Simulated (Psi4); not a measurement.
# BLYP/def2-SVP run of C3H9N (propylamine)

What is the vertical singlet–triplet gap of C3H9N (propylamine) at BLYP/def2-SVP? 

Program for the calculation: Psi4 1.11.

3 further runs of the same task are left out: 3 set aside as unsound or not needed.

## Step 1: The structure to begin with

C3H9N: 13 atoms, total charge 0, spin state singlet. As SMILES, `CCCN`. Geometry: relaxed at PBE0-D4/def2-TZVP. This is one conformer, not always the lowest.

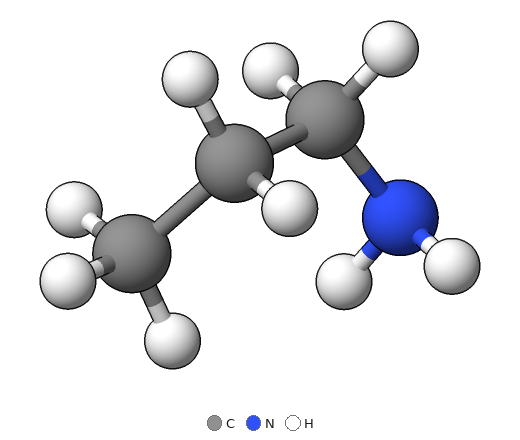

The structure, seen from a chosen angle (carbon grey, nitrogen blue, hydrogen white).

## Step 2: Energy and forces at BLYP/def2-SVP

Input file calc.in:

```
memory 1.6 GB

molecule geom {
  0 1
  C     -1.377900     0.221800     0.509700
  C     -0.298300    -0.788700     0.163000
  C      1.099100    -0.182300     0.067600
  N      1.304000     0.822500    -0.961500
  H     -2.359000    -0.251500     0.588100
  H     -1.167200     0.709300     1.466500
  H     -1.456900     1.003200    -0.251000
  H     -0.539700    -1.277600    -0.788900
  H     -0.282600    -1.582700     0.918600
  H      1.361700     0.270300     1.030600
  H      1.826800    -0.983100    -0.098000
  H      1.066200     0.451400    -1.873800
  H      0.709100     1.626300    -0.805800
  symmetry c1
  no_reorient
  no_com
}

set {
  basis                def2-SVP
  puream               true
  e_convergence        1e-09
  d_convergence        1e-08
  scf_type             pk
  dft_radial_points    99
  dft_spherical_points 590
}

result, w = gradient("blyp", return_wfn=True)
oeprop(w, "LOWDIN_CHARGES", "WIBERG_LOWDIN_INDICES", "MULLIKEN_CHARGES")
```

Command:

```bash
psi4 -n 1 calc.in calc.out
```

calc.out (excerpt; [...] marks lines left out):

```text
[...]
  Running in c1 symmetry.
[...]
  Nuclear repulsion =  133.634733854734606
[...]
  Multiplicity = 1
[...]
  Nalpha       = 17
  Nbeta        = 17
[...]
    Number of basis functions: 101
[...]
   @RKS iter   1:  -173.56058269463767    1.35993e-01   1.11732e-02 DIIS/ADIIS
[...]
   @RKS iter  12:  -174.24333713888296   -8.95284e-12   6.78933e-09 DIIS
[...]
    Orbital Energies [Eh]
    ---------------------
    Doubly Occupied:
       1A    -13.987887     2A     -9.933969     3A     -9.912621
       4A     -9.912070     5A     -0.781842     6A     -0.676349
       7A     -0.586344     8A     -0.509453     9A     -0.434941
      10A     -0.397624    11A     -0.381667    12A     -0.362037
      13A     -0.329731    14A     -0.304812    15A     -0.289677
      16A     -0.283311    17A     -0.177052
[...]
  @RKS Final Energy:  -174.24333713888296
   => Energetics <=
    Nuclear Repulsion Energy =            133.6347338547346055
    One-Electron Energy =                -498.2157126099413063
    Two-Electron Energy =                 216.7988130209009796
    DFT Exchange-Correlation Energy =     -26.4611714045772004
    Empirical Dispersion Energy =           0.0000000000000000
    VV10 Nonlocal Energy =                  0.0000000000000000
    Total Energy =                       -174.2433371388829642
[...]
 Multipole Moments:
 ------------------------------------------------------------------------------------
     Multipole            Electronic (a.u.)      Nuclear  (a.u.)        Total (a.u.)
 ------------------------------------------------------------------------------------
 L = 1.  Multiply by 2.5417464519 to convert [e a0] to [Debye]
 Dipole X            :         -9.5594023            9.1156609           -0.4437414
 Dipole Y            :         -2.4132649            2.3203947           -0.0928701
 Dipole Z            :          3.9041489           -3.9729602           -0.0688114
 Magnitude           :                                                    0.4585480
[...]
  -Total Gradient:
     Atom            X                  Y                   Z
    ------   -----------------  -----------------  -----------------
       1        0.001271599255     0.001665444942    -0.000233355536
       2        0.000479267224    -0.000446491014    -0.001678400869
       3       -0.000542597225    -0.001014353809     0.002827624022
       4       -0.013759957574    -0.002784423005    -0.002202464722
       5        0.010153321459     0.004064265607    -0.000943533507
       6       -0.001452526969    -0.005158536287    -0.009309418061
       7        0.000559389720    -0.007946314700     0.007246547963
       8        0.002326991229     0.005347312541     0.009107556640
       9        0.000302828862     0.008268209420    -0.007048962689
      10       -0.002920416176    -0.003815276690    -0.010087903184
      11       -0.007580258911     0.008503230700     0.000890654857
      12        0.003486740583     0.004052830284     0.012334652101
[...]
  Mulliken Charges: (a.u.)
   Center  Symbol    Alpha    Beta     Spin     Total
       1     C     2.97249  2.97249  0.00000  0.05502
       2     C     2.97814  2.97814  0.00000  0.04372
       3     C     2.94600  2.94600  0.00000  0.10800
       4     N     3.58361  3.58361  0.00000 -0.16723
       5     H     0.50521  0.50521  0.00000 -0.01042
       6     H     0.50740  0.50740  0.00000 -0.01480
       7     H     0.51455  0.51455  0.00000 -0.02909
       8     H     0.51684  0.51684  0.00000 -0.03368
       9     H     0.51631  0.51631  0.00000 -0.03263
      10     H     0.51418  0.51418  0.00000 -0.02836
      11     H     0.51320  0.51320  0.00000 -0.02640
[...]
```

Wall time 64 s (1 thread of Intel Xeon Platinum 8259CL at 2.50GHz (Skylake/Cascade Lake), shared host); peak memory 0.76 GiB.

## Step 3: The triplet: a single-point energy at UBLYP/def2-SVP

Input file input.dat:

```
memory 1600 MB

molecule {
  0 3
  C
  C 1 R2
  C 2 R3 1 A3
  N 3 R4 2 A4 1 D4
  H 1 R5 2 A5 3 D5
  H 1 R6 5 A6 2 D6
  H 1 R7 5 A7 6 D7
  H 2 R8 1 A8 5 D8
  H 2 R9 8 A9 3 D9
  H 3 R10 4 A10 2 D10
  H 3 R11 10 A11 4 D11
  H 4 R12 3 A12 11 D12
  H 4 R13 12 A13 3 D13

  R2 = 1.518831
  R3 = 1.526286
  A3 = 113.6233
  R4 = 1.452809
  A4 = 116.62752
  D4 = -62.53009
  R5 = 1.092116
  A5 = 111.50658
  D5 = -178.89163
  R6 = 1.094311
  A6 = 107.65391
  D6 = -122.03706
  R7 = 1.093385
  A7 = 107.14288
  D7 = -115.58528
  R8 = 1.097001
  A8 = 109.7653
  D8 = 58.8805
  R9 = 1.096181
  A9 = 106.16869
  D9 = -116.68842
  R10 = 1.095981
  A10 = 107.63758
  D10 = -123.02669
  R11 = 1.094647
  A11 = 106.00673
  D11 = 115.10083
  R12 = 1.013191
  A12 = 110.57257
  D12 = 66.5138
  R13 = 1.012049
  A13 = 106.9457
  D13 = -120.89488
  symmetry c1
}

set globals {
  basis def2-SVP
  reference uks
  puream true
  e_convergence 1e-09
  d_convergence 1e-08
  scf_type pk
  dft_radial_points 99
  dft_spherical_points 590
  maxiter 200
}

E, wfn = energy("blyp", return_wfn=True)
oeprop(wfn, "LOWDIN_CHARGES", "MAYER_INDICES", "MULLIKEN_CHARGES", title="BLYP")
print_variables()
```

Command:

```bash
psi4 input.dat output.dat -n 1
```

output.dat (excerpt; [...] marks lines left out):

```text
[...]
  Running in c1 symmetry.
[...]
  Nuclear repulsion =  133.634729260593474
[...]
  Multiplicity = 3
[...]
  Nalpha       = 18
  Nbeta        = 16
[...]
    Number of basis functions: 101
[...]
   @UKS iter   1:  -173.36410241999346    3.32473e-01   1.03626e-02 ADIIS/DIIS
[...]
   @UKS iter  16:  -174.01585692914171   -2.92744e-12   5.88783e-09 DIIS
[...]
   @S^2 Observed:                2.002096030E+00
[...]
  @UKS Final Energy:  -174.01585692914171
   => Energetics <=
    Nuclear Repulsion Energy =            133.6347292605934740
    One-Electron Energy =                -496.4910314772920970
    Two-Electron Energy =                 215.1855646714788008
    DFT Exchange-Correlation Energy =     -26.3451193839218938
    Empirical Dispersion Energy =           0.0000000000000000
    VV10 Nonlocal Energy =                  0.0000000000000000
    Total Energy =                       -174.0158569291417052
[...]
 Multipole Moments:
 ------------------------------------------------------------------------------------
     Multipole            Electronic (a.u.)      Nuclear  (a.u.)        Total (a.u.)
 ------------------------------------------------------------------------------------
 L = 1.  Multiply by 2.5417464519 to convert [e a0] to [Debye]
 Dipole X            :          0.1079734            0.5224659            0.6304394
 Dipole Y            :         -1.8242839            1.8339923            0.0097085
 Dipole Z            :          1.9621105           -1.5516176            0.4104929
 Magnitude           :                                                    0.7523646
[...]
  Mulliken Charges: (a.u.)
   Center  Symbol    Alpha    Beta     Spin     Total
       1     C     2.90972  2.95301 -0.04329  0.13727
       2     C     2.99034  2.91893  0.07141  0.09073
       3     C     2.94444  2.92342  0.02101  0.13214
       4     N     3.66523  2.99490  0.67033  0.33987
       5     H     0.54880  0.49012  0.05868 -0.03893
       6     H     0.53666  0.50337  0.03329 -0.04003
       7     H     0.58835  0.48863  0.09972 -0.07699
       8     H     0.56664  0.48909  0.07755 -0.05573
       9     H     0.53878  0.48082  0.05796 -0.01960
      10     H     0.55587  0.48237  0.07350 -0.03824
      11     H     0.56511  0.47303  0.09208 -0.03815
[...]
```

Wall time 1.7 min (1 thread of Intel Xeon Platinum 8259CL at 2.50GHz (Skylake/Cascade Lake), shared host); peak memory 0.77 GiB.

## Step 4: What came out

At BLYP/def2-SVP:

| quantity | value |
| --- | --- |
| singlet: total energy | -174.24334 Eh |
| singlet: dipole moment | 1.17 D |
| singlet: HOMO energy | -4.82 eV |
| singlet: LUMO energy | 0.81 eV |
| singlet: HOMO–LUMO gap | 5.62 eV |
| singlet: largest force on an atom | 0.731 eV/Å |
| triplet: total energy | -174.01586 Eh |
| triplet: dipole moment | 1.91 D |
| triplet: HOMO energy (highest over α and β) | -0.08 eV |
| triplet: ⟨S²⟩ | 2.002 |
| vertical energy of the triplet above the singlet | 6.190 eV |

**Reading.** At this shape the triplet lies 6.19 eV (143 kcal/mol) above the singlet. The largest force (singlet) is 0.73 eV/Å: the shape isn't a stationary point for this species at this level. Mulliken charges (singlet) run from -0.17 on N4 to +0.11 on C3. Mulliken charges (triplet) run from -0.21 on H12 to +0.34 on N4; they depend strongly on the basis.
